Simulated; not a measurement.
Run report: SnO$_{2}$, geometry relaxation (part 1 of 3)

The run: geometry relaxation of SnO$_{2}$ (slab, 3 atoms in the cell). Method and program: DFT PBE+D3(BJ), scalar-relativistic, plane waves, PAW, PAW set soft_1, no spin polarisation.

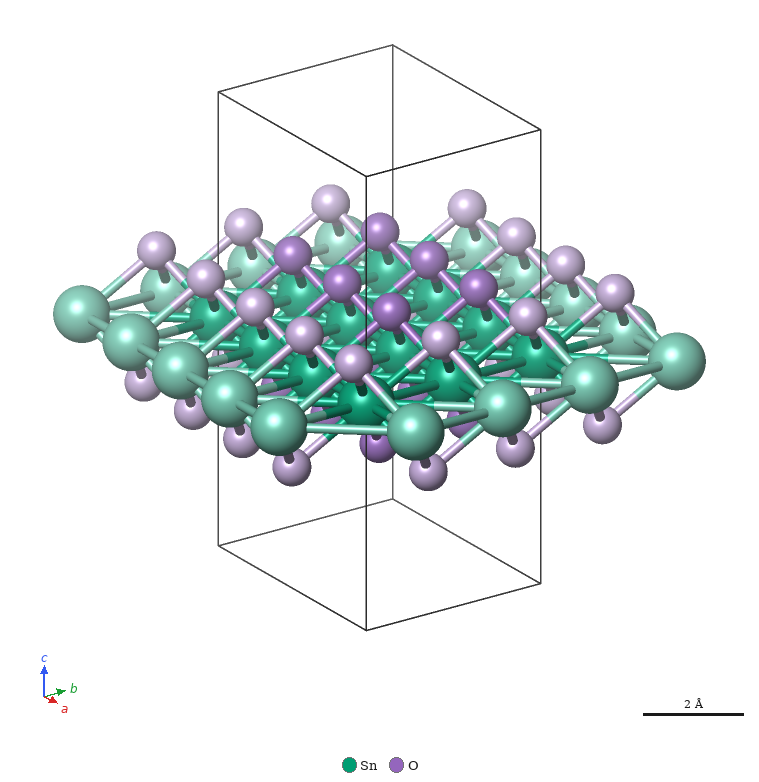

*The input geometry (ball-and-stick view of the 3 × 2 repeat of the cell, with the vacuum cut short, seen slightly off an axis; neighbours outside the cell are drawn fainter). An atom can appear more than once, as a periodic image.*

Near neighbours in the periodic cell (some may lie outside the picture): Sn has 6 O at 1.99 Å and 6 Sn at 2.78 Å; O has 3 Sn at 1.99 Å.

### Input file
```yaml
crystal:
  lattice:
    - [2.77814544, 0.0, 0.0]
    - [-1.38907272, 2.4059445264, 0.0]
    - [0.0, 0.0, 32.0]
  atoms:
    - { symbol: Sn, position: [0.0, 0.0, 0.5] }
    - { symbol: O, position: [0.3333333333, 0.6666666667, 0.5368174185] }
    - { symbol: O, position: [0.6666666667, 0.3333333333, 0.4631825815] }
  periodic: [true, true, false]
basis:
  ecutwfc: 420
kpoints:
  mp_grid: { grid: [9, 9, 1] }
hamiltonian:
  xc: pbe
  pseudopotentials: { kind: paw, paw: { folder: soft_1 } }
  dispersion: d3bj
scf:
  occupations: { method: gaussian, width: 0.1 }
output:
  forces: true
  stress: true
  eigenvalues: true
relax:
  adjacent_minimum: "off"
  f_tol: 0.05
  max_steps: 80
  cell: { stress_2d_tol: 0.02 }
```

Run on 1 thread of Arm Neoverse V1, 24 GiB of memory available, shared host.

Launched with:
```bash
dft run input.yaml --threads 1 --pin off --max-ram 3072MiB --backend cpu --events-out ev --progress --plain --runs-dir out
```

### Log
```
Engine: dft, aarch64-unknown-linux-gnu
Pseudopotentials: kind: paw
Pseudopotential: Sn, paw, valence charge 14, recommended cutoff 420 eV (normal), [file]
Pseudopotential: O, paw, valence charge 6, recommended cutoff 420 eV (normal), [file]
Functional definition: PBE
  parameter kappa = 0.804
  parameter beta = 0.06672455060314922
  exchange = pbe_x(kappa = kappa, mu = beta*pi^2/3)
  correlation = pbe_c(beta = beta)
Crystal: 3 atoms, lattice volume = 213.890 Å³
Basis set: ecut = 420 eV, 4223 PW (Γ), exchange–correlation on 40×40×432 points (8 copies of the dense FFT grid, shifted against one another)
Bands: 17, of which v1, the nominal top of the filled ones, is band 13 counted from 1 (12 counted from 0)
Symmetry: 12 space group operations
Space group: P-3m1 (ITA 164), of the structure as read, at distance tolerance 6.0e-5 Å
k-points: 12 of 81
Non-local potential: Sn, projectors of the file, l = 0: 2, l = 1: 2, l = 2: 2, l = 3: 1
Non-local potential: O, projectors of the file, l = 0: 2, l = 1: 2, l = 2: 1
PAW form: soft (Blöchl's): semilocal exchange-correlation on the pseudo side does not see the compensation charge
PAW one-centre angular grid: Sn, 590 points (default); XC on 64 Gauss nodes
PAW one-centre angular grid: O, 110 points (default); XC on 64 Gauss nodes
Initial density: superposition of atomic densities (neutral atoms: chi_scale 0, normalization atom)
Initial wavefunctions: pseudopotential atomic-orbital guess
Functional: x = pbe(κ = 0.804, μ = 0.2195149727645171), c = pbe(β = 0.06672455060314922)
SCF iter   1: F=—  HF=-7159.348165 eV  |F-HF|=—  |Δ(HF+E_count)|=         —  Δρ=6.83e-2  dr2=9.74e0  ethr=3.10e-3  ⟨swp⟩=14.7  Hψ=2216  notcnv=0
preconditioner: auto → Resta (q_TF=auto, 1.920 Å⁻¹)  ε∞=1.4  [insulator: Δε(μ)=5.283 eV  Ē_g=21.066 eV  σ=0.100 eV  W_gap=1.00  n_scr=18 (ndim 8)  ℏωp=12.9 eV  f_vac=0.818  D(μ)=0.00/eV (n_scr^D=0)  ε∞_Penn≈1.4  vacuum switching on, ρ_ref=3.2e-2 e/Å³]
SCF iter   2: F=—  HF=-7157.038080 eV  |F-HF|=—  |Δ(HF+E_count)|=    2.31e0  Δρ=3.40e-2  dr2=1.52e0  ethr=3.10e-3  ⟨swp⟩=7.0  Hψ=885  notcnv=0  defer=1
SCF iter   3: F=—  HF=-7156.622118 eV  |F-HF|=—  |Δ(HF+E_count)|=   4.16e-1  Δρ=1.04e-2  dr2=9.46e-2  ethr=3.10e-3  ⟨swp⟩=4.8  Hψ=630  notcnv=0
SCF iter   4: F=—  HF=-7156.626956 eV  |F-HF|=—  |Δ(HF+E_count)|=   4.84e-3  Δρ=1.36e-3  dr2=4.03e-3  ethr=3.64e-4  ⟨swp⟩=3.6  Hψ=467  notcnv=0
SCF iter   5: F=—  HF=-7156.624711 eV  |F-HF|=—  |Δ(HF+E_count)|=   2.24e-3  Δρ=3.35e-4  dr2=1.18e-4  ethr=1.55e-5  ⟨swp⟩=3.9  Hψ=585  notcnv=0
SCF iter   6: F=—  HF=-7156.624698 eV  |F-HF|=—  |Δ(HF+E_count)|=   1.36e-5  Δρ=6.58e-5  dr2=4.69e-6  ethr=4.55e-7  ⟨swp⟩=3.6  Hψ=537  notcnv=0
SCF iter   7: F=—  HF=-7156.624732 eV  |F-HF|=—  |Δ(HF+E_count)|=   3.40e-5  Δρ=1.61e-5  dr2=2.90e-7  ethr=1.80e-8  ⟨swp⟩=4.2  Hψ=572  notcnv=0
iter 8 did not close the SCF: its close was put off until two iterations running show no level that it waits for move by more than its bar (scf_convergence_deferred on its scf_iter line)
SCF iter   8: F=-7156.624732 eV  HF=-7156.624732 eV  |F-HF|=3.56e-9  |Δ(HF+E_count)|=   8.75e-8  Δρ=2.27e-6  dr2=6.42e-9  ethr=3.85e-10  ⟨swp⟩=20.8  Hψ=1953  notcnv=0
iter 9 did not close the SCF: its close was put off until two iterations running show no level that it waits for move by more than its bar (scf_convergence_deferred on its scf_iter line)
SCF iter   9: F=-7156.624732 eV  HF=-7156.624732 eV  |F-HF|=1.00e-11  |Δ(HF+E_count)|=  1.73e-10  Δρ=1.12e-7  dr2=1.18e-11  ethr=2.47e-11  ⟨swp⟩=4.6  Hψ=970  notcnv=0
SCF iter  10: F=-7156.624732 eV  HF=-7156.624732 eV  |F-HF|=2.73e-12  |Δ(HF+E_count)|=  6.09e-11  Δρ=1.36e-8  dr2=2.03e-13  ethr=1.00e-12  ⟨swp⟩=2.4  Hψ=582  notcnv=0
SCF 1 converged in 10 iterations: F = -7156.624732 eV  dr2 = 2.03e-13
  greatest PAW one-centre occupation: 0.998 electrons in one spin orbital (limit 2), on the Sn atom at site 0 (counted from 0), in its partial waves of l = 2
relax step   1: F+E_penalty+E_count = -7156.62473154 eV  Δ(F+E_penalty+E_count) = +0.000e0 eV  max|allowed force component| = 1.177e0 eV/Å  Δτ_max = 0.0000 Å  P = +44.103 N/m  Ω = 213.890 Å³  fix = [c, alpha, beta]  reactions: c +0.000 N/m  (10 SCF iters, dr2 threshold 1.00e-7 eV, accepted)
Crystal: 3 atoms, lattice volume = 235.385 Å³
Basis set: ecut = 420 eV, 4547 PW (Γ), exchange–correlation on 40×40×432 points (8 copies of the dense FFT grid, shifted against one another)
Initial density: handed on by an earlier stage of this run
Initial wavefunctions: those handed on with the density
iter 1 solved again at ethr=3.94e-4 eV; its pass at ethr=3.10e-3 eV (dr2=1.02e-1 eV) is discarded
SCF iter   1: F=—  HF=-7157.986602 eV  |F-HF|=—  |Δ(HF+E_count)|=         —  Δρ=6.93e-3  dr2=1.04e-1  ethr=3.94e-4  ⟨swp⟩=2.0  Hψ=2063  notcnv=0
preconditioner: auto → Resta (q_TF=auto, 1.890 Å⁻¹)  ε∞=1.4  [insulator: Δε(μ)=3.801 eV  Ē_g=20.316 eV  σ=0.100 eV  W_gap=1.00  n_scr=18 (ndim 8)  ℏωp=12.3 eV  f_vac=0.835  D(μ)=0.00/eV (n_scr^D=0)  ε∞_Penn≈1.4  vacuum switching on, ρ_ref=3.0e-2 e/Å³]
SCF iter   2: F=—  HF=-7157.963811 eV  |F-HF|=—  |Δ(HF+E_count)|=   2.28e-2  Δρ=3.31e-3  dr2=1.57e-2  ethr=3.94e-4  ⟨swp⟩=3.3  Hψ=427  notcnv=0
SCF iter   3: F=—  HF=-7157.959956 eV  |F-HF|=—  |Δ(HF+E_count)|=   3.86e-3  Δρ=9.86e-4  dr2=1.48e-3  ethr=6.05e-5  ⟨swp⟩=3.7  Hψ=489  notcnv=0
SCF iter   4: F=—  HF=-7157.960053 eV  |F-HF|=—  |Δ(HF+E_count)|=   9.70e-5  Δρ=2.11e-4  dr2=5.20e-5  ethr=5.68e-6  ⟨swp⟩=3.2  Hψ=469  notcnv=0
SCF iter   5: F=—  HF=-7157.960123 eV  |F-HF|=—  |Δ(HF+E_count)|=   7.03e-5  Δρ=2.51e-5  dr2=1.03e-6  ethr=2.00e-7  ⟨swp⟩=3.4  Hψ=456  notcnv=0
iter 6 did not close the SCF: its close was put off until two iterations running show no level that it waits for move by more than its bar (scf_convergence_deferred on its scf_iter line)
SCF iter   6: F=-7157.960123 eV  HF=-7157.960123 eV  |F-HF|=7.20e-10  |Δ(HF+E_count)|=   5.15e-7  Δρ=6.81e-6  dr2=4.35e-8  ethr=1.15e-9  ⟨swp⟩=18.3  Hψ=1732  notcnv=0
SCF iter   7: F=-7157.960123 eV  HF=-7157.960123 eV  |F-HF|=9.64e-11  |Δ(HF+E_count)|=   1.45e-8  Δρ=9.94e-7  dr2=1.23e-9  ethr=1.67e-10  ⟨swp⟩=3.8  Hψ=874  notcnv=0
SCF 2 converged in 7 iterations: F = -7157.960123 eV  dr2 = 1.23e-9
  greatest PAW one-centre occupation: 0.997 electrons in one spin orbital (limit 2), on the Sn atom at site 0 (counted from 0), in its partial waves of l = 2
relax step   2: F+E_penalty+E_count = -7157.96012348 eV  Δ(F+E_penalty+E_count) = -1.335e0 eV  max|allowed force component| = 1.758e-1 eV/Å  Δτ_max = 0.0269 Å  P = +22.985 N/m  Ω = 235.385 Å³  energy of the carried Pulay correction = -8.044e-3 eV  fix = [c, alpha, beta]  reactions: c +0.000 N/m  (7 SCF iters, dr2 threshold 3.00e-7 eV, accepted)
Crystal: 3 atoms, lattice volume = 257.799 Å³
Basis set: ecut = 420 eV, 5003 PW (Γ), exchange–correlation on 40×40×432 points (8 copies of the dense FFT grid, shifted against one another)
iter 1 solved again at ethr=3.01e-4 eV; its pass at ethr=3.10e-3 eV (dr2=7.83e-2 eV) is discarded
SCF iter   1: F=—  HF=-7158.649858 eV  |F-HF|=—  |Δ(HF+E_count)|=         —  Δρ=5.20e-3  dr2=7.91e-2  ethr=3.01e-4  ⟨swp⟩=1.9  Hψ=1898  notcnv=0
preconditioner: auto → Resta (q_TF=auto, 1.861 Å⁻¹)  ε∞=1.4  [insulator: Δε(μ)=3.413 eV  Ē_g=19.857 eV  σ=0.100 eV  W_gap=1.00  n_scr=18 (ndim 8)  ℏωp=11.8 eV  f_vac=0.837  D(μ)=0.00/eV (n_scr^D=0)  ε∞_Penn≈1.4  vacuum switching on, ρ_ref=2.9e-2 e/Å³]
SCF iter   2: F=—  HF=-7158.631922 eV  |F-HF|=—  |Δ(HF+E_count)|=   1.79e-2  Δρ=2.76e-3  dr2=1.06e-2  ethr=3.01e-4  ⟨swp⟩=3.2  Hψ=411  notcnv=0
SCF iter   3: F=—  HF=-7158.629868 eV  |F-HF|=—  |Δ(HF+E_count)|=   2.05e-3  Δρ=8.61e-4  dr2=1.32e-3  ethr=4.07e-5  ⟨swp⟩=3.3  Hψ=446  notcnv=0
SCF iter   4: F=—  HF=-7158.629908 eV  |F-HF|=—  |Δ(HF+E_count)|=   4.05e-5  Δρ=2.85e-4  dr2=1.16e-4  ethr=5.06e-6  ⟨swp⟩=3.3  Hψ=380  notcnv=0
SCF iter   5: F=—  HF=-7158.629999 eV  |F-HF|=—  |Δ(HF+E_count)|=   9.09e-5  Δρ=3.63e-5  dr2=2.84e-6  ethr=4.45e-7  ⟨swp⟩=2.8  Hψ=447  notcnv=0
iter 6 did not close the SCF: its close was put off until two iterations running show no level that it waits for move by more than its bar (scf_convergence_deferred on its scf_iter line)
SCF iter   6: F=-7158.630000 eV  HF=-7158.630000 eV  |F-HF|=1.85e-7  |Δ(HF+E_count)|=   7.15e-7  Δρ=1.28e-5  dr2=2.53e-7  ethr=1.15e-9  ⟨swp⟩=18.6  Hψ=1746  notcnv=0
iter 7 did not close the SCF: its close was put off until two iterations running show no level that it waits for move by more than its bar (scf_convergence_deferred on its scf_iter line)
SCF iter   7: F=-7158.630000 eV  HF=-7158.630000 eV  |F-HF|=3.35e-8  |Δ(HF+E_count)|=   5.66e-8  Δρ=5.05e-6  dr2=4.27e-8  ethr=9.72e-10  ⟨swp⟩=4.7  Hψ=964  notcnv=0
SCF iter   8: F=-7158.630000 eV  HF=-7158.630000 eV  |F-HF|=1.82e-10  |Δ(HF+E_count)|=   1.04e-8  Δρ=4.47e-7  dr2=3.04e-10  ethr=1.64e-10  ⟨swp⟩=4.8  Hψ=907  notcnv=0
SCF 3 converged in 8 iterations: F = -7158.630000 eV  dr2 = 3.04e-10
  greatest PAW one-centre occupation: 0.996 electrons in one spin orbital (limit 2), on the Sn atom at site 0 (counted from 0), in its partial waves of l = 2
relax step   3: F+E_penalty+E_count = -7158.62999984 eV  Δ(F+E_penalty+E_count) = -6.699e-1 eV  max|allowed force component| = 1.180e-1 eV/Å  Δτ_max = 0.0511 Å  P = +8.848 N/m  Ω = 257.799 Å³  energy of the carried Pulay correction = -1.566e-2 eV  fix = [c, alpha, beta]  reactions: c +0.000 N/m  (8 SCF iters, dr2 threshold 3.00e-7 eV, accepted)
Crystal: 3 atoms, lattice volume = 275.187 Å³
Basis set: ecut = 420 eV, 5315 PW (Γ), exchange–correlation on 40×40×432 points (8 copies of the dense FFT grid, shifted against one another)
iter 1 solved again at ethr=1.75e-4 eV; its pass at ethr=3.10e-3 eV (dr2=4.54e-2 eV) is discarded
SCF iter   1: F=—  HF=-7158.808589 eV  |F-HF|=—  |Δ(HF+E_count)|=         —  Δρ=3.67e-3  dr2=4.57e-2  ethr=1.75e-4  ⟨swp⟩=2.8  Hψ=1893  notcnv=0
preconditioner: auto → Resta (q_TF=auto, 1.841 Å⁻¹)  ε∞=1.3  [insulator: Δε(μ)=2.951 eV  Ē_g=19.508 eV  σ=0.100 eV  W_gap=1.00  n_scr=18 (ndim 8)  ℏωp=11.4 eV  f_vac=0.838  D(μ)=0.00/eV (n_scr^D=0)  ε∞_Penn≈1.3  vacuum switching on, ρ_ref=2.8e-2 e/Å³]
SCF iter   2: F=—  HF=-7158.796855 eV  |F-HF|=—  |Δ(HF+E_count)|=   1.17e-2  Δρ=1.90e-3  dr2=5.09e-3  ethr=1.75e-4  ⟨swp⟩=2.2  Hψ=323  notcnv=0
SCF iter   3: F=—  HF=-7158.796161 eV  |F-HF|=—  |Δ(HF+E_count)|=   6.94e-4  Δρ=6.13e-4  dr2=7.34e-4  ethr=1.96e-5  ⟨swp⟩=3.2  Hψ=395  notcnv=0
SCF iter   4: F=—  HF=-7158.796184 eV  |F-HF|=—  |Δ(HF+E_count)|=   2.28e-5  Δρ=2.89e-4  dr2=1.43e-4  ethr=2.82e-6  ⟨swp⟩=2.8  Hψ=336  notcnv=0
SCF iter   5: F=—  HF=-7158.796237 eV  |F-HF|=—  |Δ(HF+E_count)|=   5.29e-5  Δρ=6.21e-5  dr2=9.35e-6  ethr=5.52e-7  ⟨swp⟩=3.2  Hψ=421  notcnv=0
iter 6 did not close the SCF: its close was put off until two iterations running show no level that it waits for move by more than its bar (scf_convergence_deferred on its scf_iter line)
SCF iter   6: F=-7158.796237 eV  HF=-7158.796237 eV  |F-HF|=1.70e-8  |Δ(HF+E_count)|=   5.38e-7  Δρ=8.70e-6  dr2=1.83e-7  ethr=1.15e-9  ⟨swp⟩=13.9  Hψ=1920  notcnv=0
SCF iter   7: F=-7158.796237 eV  HF=-7158.796237 eV  |F-HF|=3.73e-9  |Δ(HF+E_count)|=   5.13e-8  Δρ=2.62e-6  dr2=1.09e-8  ethr=7.04e-10  ⟨swp⟩=5.7  Hψ=1013  notcnv=0
SCF 4 converged in 7 iterations: F = -7158.796237 eV  dr2 = 1.09e-8
relax step   4: F+E_penalty+E_count = -7158.79623744 eV  Δ(F+E_penalty+E_count) = -1.662e-1 eV  max|allowed force component| = 7.016e-2 eV/Å  Δτ_max = 0.0509 Å  P = +0.966 N/m  Ω = 275.187 Å³  energy of the carried Pulay correction = -2.109e-2 eV  fix = [c, alpha, beta]  reactions: c +0.000 N/m  (7 SCF iters, dr2 threshold 3.00e-7 eV, accepted)
Crystal: 3 atoms, lattice volume = 277.856 Å³
Basis set: ecut = 420 eV, 5387 PW (Γ), exchange–correlation on 40×40×432 points (8 copies of the dense FFT grid, shifted against one another)
iter 1 solved again at ethr=4.52e-6 eV; its pass at ethr=3.10e-3 eV (dr2=1.18e-3 eV) is discarded
```

Cost: the PBE+D3(BJ) cell relaxation behind this (3 atoms in its input) took 53 s of wall time on one thread of Arm Neoverse V1. The machine was shared, so the time is rough. The program was a development build.
